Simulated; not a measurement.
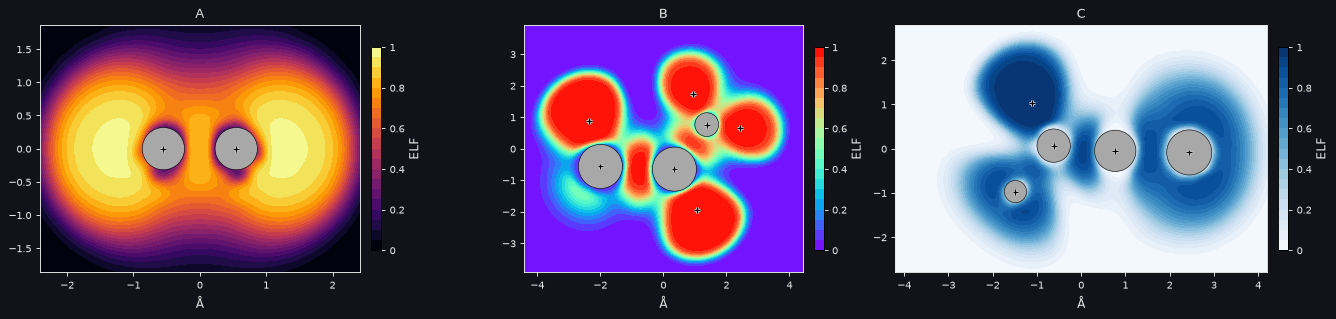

The electron localisation function of 3 systems, each on a plane through atoms (crosses mark nuclei in the plane; grey discs cover the cores).

Level of theory: isolated molecule in a Gaussian basis; Kohn-Sham density functional theory, functional PBE0.

System 1: CHBClF (SMILES F/C=B\Cl), the molecular plane. Geometry: PBE0-D4/def2-TZVP.

```yaml
atoms:
  - { symbol: C, position_ang: [1.7026, -2.2379, -0.0409] }
  - { symbol: B, position_ang: [1.2717, -1.1384, -0.7848] }
  - { symbol: Cl, position_ang: [0.8532, 0.1900, -1.7124] }
  - { symbol: F, position_ang: [0.9158, -2.9821, 0.7671] }
  - { symbol: H, position_ang: [2.7358, -2.5725, -0.0691] }
```

System 2: CH₆GaSi₂ (charge +1), the plane of atoms Si3, Si4 and H10. Geometry: PBE0-D3(BJ)/pcseg-1.

```tsv
atom	x (Å)	y (Å)	z (Å)
C	0.5815	-0.1337	1.2731
Ga	2.6216	0.9279	1.5640
Si	0.0880	-1.4930	-2.0573
Si	-0.2610	-0.0143	-0.2665
H	-1.2452	-2.0554	-2.3964
H	1.0406	-2.5217	-1.5634
H	0.6534	-0.6811	-3.1684
H	0.1339	0.4056	2.1203
H	0.9764	-1.1211	1.5482
H	-1.0887	1.2080	-0.4448
```

System 3: N₂, a plane that holds the molecular axis. Geometry: PBE0-D3(BJ)/def2-SVP.

```
atom   x (Å)   y (Å)    z (Å)
   N  0.0000  0.0000  -0.5489
   N  0.0000  0.0000   0.5489
```

> Match each panel to its system.

Panel A is system 3, N₂: the plane holds N. N–N (1.10 Å): the ELF peaks at about 0.85 between the atoms; a multiple bond. Panel B is system 2, CH₆GaSi₂: the plane holds C, Si and H. C–Si (1.76 Å): the ELF peaks at about 0.95 between the atoms: a covalent bond. Panel C is system 1, CHBClF: the plane holds C, B, Cl, F and H. C–F (1.35 Å): the ELF peaks at about 0.85 between the atoms, as expected for a polar covalent bond.

Time and hardware: 3 timed runs behind this (inputs of 2 to 10 atoms) took 1.6 to 29 s of wall time each, on 1 to 2 threads of AMD EPYC (Zen 3). Launch command of the longest: `dft run input.yaml --threads 2 --pin off --max-ram 4350MiB --events-out events.jsonl --progress --plain --runs-dir runs`. The hosts were shared, and the program was a development build.
